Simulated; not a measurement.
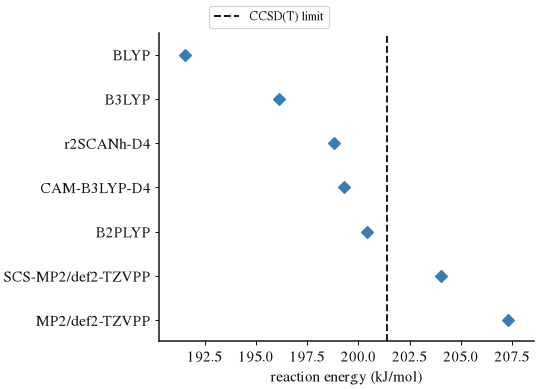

Electronic reaction energy of Al₂BH₄OF (F[B]([AlH2])[O][AlH2]) + C₃H₇Cl (CCCCl) → CH₅AlBF (C[B](F)[AlH2]) + C₂H₆AlClO ([AlH2][O]CCCl) (SMILES in brackets) at several levels (functionals in def2-TZVPP unless a basis is named), isolated molecules at PBE0-D4 triple-zeta geometries, minima by their frequencies, no zero-point or thermal terms. The line is frozen-core CCSD(T) at the basis limit (MP2 extrapolated from triple and quadruple zeta, plus CCSD(T) less MP2 in a smaller set). B2PLYP holds a correlation term that converges slowly with the basis, so part of the distance to the limit is basis error. No dispersion term is added to BLYP, B3LYP and B2PLYP. The distance of SCS-MP2/def2-TZVPP and MP2/def2-TZVPP to the limit includes basis error.

Q: What range do the values span, the line included?

A: From 191.5 kJ/mol (BLYP) to 207.3 kJ/mol (MP2/def2-TZVPP).

Q: Give the values.

A:
| level | kJ/mol | less CCSD(T) limit |
| --- | --- | --- |
| BLYP | 191.5 | −9.9 |
| B3LYP | 196.1 | −5.3 |
| r2SCANh-D4 | 198.8 | −2.6 |
| CAM-B3LYP-D4 | 199.3 | −2.1 |
| B2PLYP | 200.4 | −1.0 |
| SCS-MP2/def2-TZVPP | 204.1 | 2.6 |
| MP2/def2-TZVPP | 207.3 | 5.9 |
| CCSD(T) limit | 201.4 | 0.0 |

Note: one conformer of each flexible molecule.
